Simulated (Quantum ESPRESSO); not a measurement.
## Au (Gold): phonons and their coupling to the electrons

Aim: phonons of metallic Au (Gold) and how strongly they couple to the electrons.

Method: DFT LDA, scalar-relativistic, plane waves, GBRV ultrasoft pseudopotentials, in Quantum ESPRESSO 7.5.

The database entry behind the starting cell differs from later determinations by our own check (0.1 to 0.3 % short, probably kX units), so it need not match the best structure at ambient conditions.

## Step 1: The structure

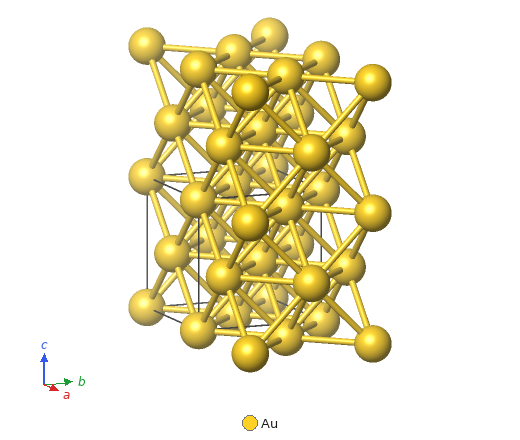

Start, viewed slightly off an axis; gold yellow. 2×1×2 cells are drawn. This picture shows the conventional cell, with its axes. Some periodic images of atoms are drawn too.

## Step 2: A first look

A cheap run with smearing and empty bands tells whether the crystal has a gap, which decides between fixed occupations and smearing later on.

Contents of probe.in:

```
&control
   calculation = 'scf'
   prefix = 'x'
   outdir = './tmp'
   pseudo_dir = './pseudo'
   tprnfor = .true.
   tstress = .true.
   verbosity = 'high'
/
&system
   ibrav = 0
   nat = 1
   ntyp = 1
   ecutwfc = 40.0
   ecutrho = 240.0
   occupations = 'smearing'
   smearing = 'gaussian'
   degauss = 0.01
/
&electrons
   conv_thr = 1.0d-07
   mixing_beta = 0.7
   electron_maxstep = 100
/
ATOMIC_SPECIES
 Au    196.9666  Au.upf
CELL_PARAMETERS angstrom
     0.000000000    2.035000000    2.035000000
     2.035000000    0.000000000    2.035000000
     2.035000000    2.035000000    0.000000000
ATOMIC_POSITIONS crystal
 Au     0.000000000   0.000000000   0.000000000
K_POINTS automatic
 8 8 8 0 0 0
```

Started as:

```sh
$ OMP_NUM_THREADS=1 mpirun -n 4 pw.x -nk 4 -in probe.in > probe.out
```

Log:

```text
[banners, grids, parts of the stress and lines that vanish by symmetry left out]
Program PWSCF v.7.5
     Message from routine setup:
     using ibrav=0 with symmetry is DISCOURAGED, use correct ibrav instead
[...]
kinetic-energy cutoff     =      40.0000  Ry
     charge density cutoff     =     240.0000  Ry
     scf convergence threshold =      1.0E-07
[...]
Exchange-correlation= SLA  PZ   NOGX NOGC
                           (   1   1   0   0   0   0   0)
[...]
48 Sym. Ops., with inversion, found
[...]
(     0          1          0      )
                  (     0          0          1      )
[...]
( -0.0000000  1.0000000  0.0000000 )
                  ( -0.0000000  0.0000000  1.0000000 )
[...]
(     1          0         -1      )
                  (     0          0         -1      )
[...]
(  1.0000000 -0.0000000 -0.0000000 )
                  (  0.0000000 -1.0000000 -0.0000000 )
[...]
(    -1          1          0      )
                  (     0          1         -1      )
[...]
( -1.0000000  0.0000000 -0.0000000 )
                  ( -0.0000000  1.0000000 -0.0000000 )
[...]
number of k points=    29  Gaussian smearing, width (Ry)=  0.0100
[...]
End of self-consistent calculation
[...]
the Fermi energy is    15.4486 ev
!    total energy              =    -114.91420712 Ry
[...]
convergence has been achieved in   6 iterations
[...]
atom    1 type  1   force =     0.00000000    0.00000000    0.00000000
[...]
Total force =     0.000000     Total SCF correction =     0.000000
[...]
total   stress  (Ry/bohr**3)                   (kbar)     P=      -24.22
[...]
XML data file, charge density, pseudopotentials, collected wavefunctions

   JOB DONE.
```

It took 1.7 s on 4 MPI ranks of Arm Neoverse V1, shared host; 6.7 s of CPU time.

Read from the output:

```yaml
volume_per_atom: 16.85 Å³
pressure: -2.422 GPa
gap_on_the_k_mesh: 0 eV
```

No gap opens on this mesh, so smearing is kept; the start stands at -2.4 GPa.

## Step 3: Relaxation

The relaxation runs at a cutoff a fifth above that of the response, since stress converges more slowly with the basis than frequencies do. Forces and stress are brought to rest with tight thresholds.

Contents of relax.in:

```
&control
   calculation = 'vc-relax'
   prefix = 'x'
   outdir = './tmp'
   pseudo_dir = './pseudo'
   tprnfor = .true.
   tstress = .true.
   forc_conv_thr = 2.0d-05
   etot_conv_thr = 1.0d-07
   nstep = 40
/
&system
   ibrav = 0
   nat = 1
   ntyp = 1
   ecutwfc = 48
   ecutrho = 288.0
   occupations = 'smearing'
   smearing = 'mv'
   degauss = 0.02
/
&electrons
   conv_thr = 1.0d-11
   mixing_beta = 0.7
   electron_maxstep = 100
/
&ions
/
&cell
   press_conv_thr = 0.2
/
ATOMIC_SPECIES
 Au    196.9666  Au.upf
CELL_PARAMETERS angstrom
     0.000000000    2.035000000    2.035000000
     2.035000000    0.000000000    2.035000000
     2.035000000    2.035000000    0.000000000
ATOMIC_POSITIONS crystal
 Au     0.000000000   0.000000000   0.000000000
K_POINTS automatic
 16 16 16 0 0 0
```

Started as:

```sh
$ OMP_NUM_THREADS=1 mpirun -n 4 pw.x -nk 4 -in relax.in > relax.out
```

Log:

```text
[banners, grids, parts of the stress and lines that vanish by symmetry left out]
[banner, memory and clock lines left out]
Program PWSCF v.7.5

[...]
kinetic-energy cutoff     =      48.0000  Ry
     charge density cutoff     =     288.0000  Ry
     scf convergence threshold =      1.0E-11
[...]
energy convergence thresh.=      1.0E-07
     force convergence thresh. =      2.0E-05
     press convergence thresh. =      2.0E-01
     Exchange-correlation= SLA  PZ   NOGX NOGC
                           (   1   1   0   0   0   0   0)
[...]
48 Sym. Ops., with inversion, found
[...]
number of k points=   145  Marzari-Vanderbilt smearing, width (Ry)=  0.0200
[...]
c_bands:  1 eigenvalues not converged
[...]
End of self-consistent calculation
[...]
the Fermi energy is    15.4548 ev
!    total energy              =    -114.91707114 Ry
[...]
convergence has been achieved in   9 iterations
[...]
atom    1 type  1   force =     0.00000000    0.00000000    0.00000000
     Total force =     0.000000     Total SCF correction =     0.000000
[...]
total   stress  (Ry/bohr**3)                   (kbar)     P=      -35.17
[...]
number of bfgs steps    =   0
[...]
CELL_PARAMETERS (angstrom)
[...]
ATOMIC_POSITIONS (crystal)
Au               0.0000000000        0.0000000000        0.0000000000
[...]
New effective cutoffs (rho, wfc):  289.08   48.58
[...]
End of self-consistent calculation
[...]
the Fermi energy is    15.8879 ev
!    total energy              =    -114.91732644 Ry
[...]
convergence has been achieved in   6 iterations
[...]
atom    1 type  1   force =     0.00000000    0.00000000    0.00000000
     Total force =     0.000000     Total SCF correction =     0.000000
[...]
total   stress  (Ry/bohr**3)                   (kbar)     P=       -1.40
[...]
number of bfgs steps    =   1
[...]
CELL_PARAMETERS (angstrom)
[...]
ATOMIC_POSITIONS (crystal)
Au               0.0000000000        0.0000000000        0.0000000000
[...]
New effective cutoffs (rho, wfc):  289.23   48.60
[...]
End of self-consistent calculation
[...]
the Fermi energy is    15.9059 ev
!    total energy              =    -114.91732682 Ry
[...]
convergence has been achieved in   5 iterations
[...]
atom    1 type  1   force =     0.00000000    0.00000000    0.00000000
     Total force =     0.000000     Total SCF correction =     0.000000
[...]
total   stress  (Ry/bohr**3)                   (kbar)     P=        0.05
[...]
number of bfgs steps    =   2
[...]
small trust_radius: resetting bfgs history
[...]
CELL_PARAMETERS (angstrom)
[...]
ATOMIC_POSITIONS (crystal)
Au               0.0000000000        0.0000000000        0.0000000000
[...]
New effective cutoffs (rho, wfc):  289.22   48.60
[...]
End of self-consistent calculation
[...]
the Fermi energy is    15.9052 ev
!    total energy              =    -114.91732682 Ry
[...]
convergence has been achieved in   3 iterations
[...]
atom    1 type  1   force =     0.00000000    0.00000000    0.00000000
     Total force =     0.000000     Total SCF correction =     0.000000
[...]
total   stress  (Ry/bohr**3)                   (kbar)     P=        0.00
[...]
bfgs converged in   4 scf cycles and   3 bfgs steps
[...]
End of BFGS Geometry Optimization
     Final enthalpy           =    -114.9173268182 Ry
     File ./tmp/x.bfgs deleted, as requested
[...]
CELL_PARAMETERS (angstrom)
[...]
ATOMIC_POSITIONS (crystal)
Au               0.0000000000        0.0000000000        0.0000000000
[...]
Final scf calculation at the relaxed structure.
[...]
kinetic-energy cutoff     =      48.0000  Ry
     charge density cutoff     =     288.0000  Ry
     scf convergence threshold =      1.0E-13
[...]
press convergence thresh. =      2.0E-01
     Exchange-correlation= SLA  PZ   NOGX NOGC
                           (   1   1   0   0   0   0   0)
[...]
48 Sym. Ops., with inversion, found
[...]
number of k points=   145  Marzari-Vanderbilt smearing, width (Ry)=  0.0200
[...]
c_bands:  2 eigenvalues not converged
     c_bands:  3 eigenvalues not converged
     c_bands:  2 eigenvalues not converged
[...]
c_bands:  1 eigenvalues not converged
[...]
c_bands:  1 eigenvalues not converged
[...]
End of self-consistent calculation
[...]
the Fermi energy is    15.9053 ev
!    total energy              =    -114.91731610 Ry
[...]
convergence has been achieved in  10 iterations
[...]
atom    1 type  1   force =     0.00000000    0.00000000    0.00000000
     Total force =     0.000000     Total SCF correction =     0.000000
[...]
total   stress  (Ry/bohr**3)                   (kbar)     P=       -0.08
[...]
XML data file, charge density, pseudopotentials, collected wavefunctions
```

It took 19 s on 4 MPI ranks.

The steps of the relaxation:

```
step  energy less that of the first step (eV)  largest force (eV/Å)  pressure (GPa)  volume (Å³)
   1                                   0.0000                0.0000           -3.52        16.85
   2                                  -0.0035                0.0000           -0.14        16.55
   3                                  -0.0035                0.0000            0.01        16.54
   4                                  -0.0035                0.0000            0.00        16.54
   5                                  -0.0033                0.0000           -0.01        16.54
```

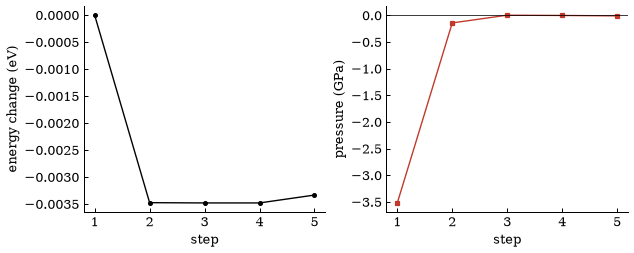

Energy and pressure along the relaxation.

```
conventional cell, symmetrised  before  after  change
                         a (Å)   4.070  4.045  -0.6 %
                         b (Å)   4.070  4.045  -0.6 %
                         c (Å)   4.070  4.045  -0.6 %
              volume (Å³/atom)   16.85  16.54  -1.9 %
```

The relaxed structure:

```cif
data_structure
_symmetry_space_group_name_H-M 'P 1'
_symmetry_Int_Tables_number 1
_cell_length_a 2.8600
_cell_length_b 2.8600
_cell_length_c 2.8600
_cell_angle_alpha 60.000
_cell_angle_beta 60.000
_cell_angle_gamma 60.000
_cell_volume 16.54
loop_
_atom_site_label
_atom_site_type_symbol
_atom_site_fract_x
_atom_site_fract_y
_atom_site_fract_z
_atom_site_occupancy
Au1 Au 0.00000 0.00000 0.00000 1
```

The last row of the table of steps is pw.x's closing run on a basis chosen anew for the final cell, so its energy can jump.

Read from the output:

* volume per atom: 16.54 Å³
* pressure: -0.008 GPa

The volume changes by -1.9 % from the cell with which this run began.

## Step 4: Ground state

The response is built on this ground state, so it is converged far tighter than an energy would need. Smearing stays on, as the first look found no gap above 0.3 eV.

Contents of scf.in:

```
&control
   calculation = 'scf'
   prefix = 'x'
   outdir = './tmp'
   pseudo_dir = './pseudo'
   tprnfor = .true.
   tstress = .true.
/
&system
   ibrav = 0
   nat = 1
   ntyp = 1
   ecutwfc = 40.0
   ecutrho = 240.0
   occupations = 'smearing'
   smearing = 'mv'
   degauss = 0.02
/
&electrons
   conv_thr = 1.0d-12
   mixing_beta = 0.7
   electron_maxstep = 100
/
ATOMIC_SPECIES
 Au    196.9666  Au.upf
CELL_PARAMETERS angstrom
     0.000000000    2.022358061    2.022358061
     2.022358061    0.000000000    2.022358061
     2.022358061    2.022358061    0.000000000
ATOMIC_POSITIONS crystal
 Au     0.000000000   0.000000000   0.000000000
K_POINTS automatic
 16 16 16 0 0 0
```

Started as:

```sh
$ OMP_NUM_THREADS=1 mpirun -n 4 pw.x -nk 4 -in scf.in > scf.out
```

Log:

```text
[banners, grids, parts of the stress and lines that vanish by symmetry left out]
[banner, memory and clock lines left out]
Program PWSCF v.7.5

[...]
kinetic-energy cutoff     =      40.0000  Ry
     charge density cutoff     =     240.0000  Ry
     scf convergence threshold =      1.0E-12
[...]
Exchange-correlation= SLA  PZ   NOGX NOGC
                           (   1   1   0   0   0   0   0)
[...]
48 Sym. Ops., with inversion, found
[...]
number of k points=   145  Marzari-Vanderbilt smearing, width (Ry)=  0.0200
[...]
c_bands:  1 eigenvalues not converged
[...]
c_bands:  1 eigenvalues not converged
[...]
c_bands:  1 eigenvalues not converged
[...]
End of self-consistent calculation
[...]
the Fermi energy is    15.9053 ev
!    total energy              =    -114.91714955 Ry
[...]
convergence has been achieved in   9 iterations
[...]
atom    1 type  1   force =     0.00000000    0.00000000    0.00000000
     Total force =     0.000000     Total SCF correction =     0.000000
[...]
total   stress  (Ry/bohr**3)                   (kbar)     P=        0.45
[...]
XML data file, charge density, pseudopotentials, collected wavefunctions
```

Run time: 5.2 s. Hardware: 4 MPI ranks.

Read from the output:

```
pressure : 0.04500 GPa
```

The cell stands at 0.045 GPa, close enough for phonons.

## Step 5: Levels on a dense mesh

The coupling is a sum over pairs of states at the Fermi level and needs a much denser mesh than the density does.

scf_fit.in, as its differences from scf.in of step 4:

```diff
@@ -17,5 +17,6 @@
    degauss = 0.02
+   la2F = .true.
 /
 &electrons
-   conv_thr = 1.0d-12
+   conv_thr = 1.0d-10
    mixing_beta = 0.7
@@ -32,2 +33,2 @@
 K_POINTS automatic
- 16 16 16 0 0 0
+ 32 32 32 0 0 0
```

Started as:

```sh
$ OMP_NUM_THREADS=1 mpirun -n 4 pw.x -nk 4 -in scf_fit.in > scf_fit.out
```

Log:

```text
[banners, grids, parts of the stress and lines that vanish by symmetry left out]
[banner, memory and clock lines left out]
Program PWSCF v.7.5

[...]
kinetic-energy cutoff     =      40.0000  Ry
     charge density cutoff     =     240.0000  Ry
     scf convergence threshold =      1.0E-10
[...]
Exchange-correlation= SLA  PZ   NOGX NOGC
                           (   1   1   0   0   0   0   0)
[...]
48 Sym. Ops., with inversion, found
[...]
number of k points=   897  Marzari-Vanderbilt smearing, width (Ry)=  0.0200
[...]
c_bands:  1 eigenvalues not converged
     c_bands:  1 eigenvalues not converged
     c_bands:  1 eigenvalues not converged
[...]
c_bands:  1 eigenvalues not converged
[...]
c_bands:  1 eigenvalues not converged
[...]
End of self-consistent calculation
[...]
the Fermi energy is    15.9363 ev
!    total energy              =    -114.91723046 Ry
[...]
convergence has been achieved in   8 iterations
[...]
atom    1 type  1   force =     0.00000000    0.00000000    0.00000000
     Total force =     0.000000     Total SCF correction =     0.000000
[...]
total   stress  (Ry/bohr**3)                   (kbar)     P=        0.27
[...]
XML data file, charge density, pseudopotentials, collected wavefunctions
```

The job ended after 24 s (4 MPI ranks).

This step gave:

```
pressure : 0.02700 GPa
```

## Step 6: Ground state

The run on the dense mesh left its levels for the electron-phonon sums; ph.x needs the ground state on the coarse mesh, so pw.x runs once more in the same folder.

scf.in is that of step 4.

Started as:

```sh
$ OMP_NUM_THREADS=1 mpirun -n 4 pw.x -nk 4 -in scf.in > scf.out
```

Log:

```text
[banners, grids, parts of the stress and lines that vanish by symmetry left out]
[banner, memory and clock lines left out]
Program PWSCF v.7.5

[...]
kinetic-energy cutoff     =      40.0000  Ry
     charge density cutoff     =     240.0000  Ry
     scf convergence threshold =      1.0E-12
[...]
Exchange-correlation= SLA  PZ   NOGX NOGC
                           (   1   1   0   0   0   0   0)
[...]
48 Sym. Ops., with inversion, found
[...]
number of k points=   145  Marzari-Vanderbilt smearing, width (Ry)=  0.0200
[...]
c_bands:  1 eigenvalues not converged
[...]
c_bands:  1 eigenvalues not converged
[...]
c_bands:  1 eigenvalues not converged
[...]
End of self-consistent calculation
[...]
the Fermi energy is    15.9053 ev
!    total energy              =    -114.91714955 Ry
[...]
convergence has been achieved in   9 iterations
[...]
atom    1 type  1   force =     0.00000000    0.00000000    0.00000000
     Total force =     0.000000     Total SCF correction =     0.000000
[...]
total   stress  (Ry/bohr**3)                   (kbar)     P=        0.45
[...]
XML data file, charge density, pseudopotentials, collected wavefunctions
```

Elapsed: 5.2 s, on 4 MPI ranks; 20 s of CPU time.

Read from the output:

| Item | Value |
| --- | --- |
| pressure | 0.04500 GPa |

[end of part 1 of 3]

[Host names and launcher messages were left out of these logs when they were recorded.]

[Logs are printed without paths, hosts, clocks, repeated set-up lines and the standing remarks that a program may print on its own settings, such as how far it seeks lower states.]

[Hosts, paths, dates, database ids (printed as entryN), source tags and the programs' standing remarks are cut or masked in the printed files.]
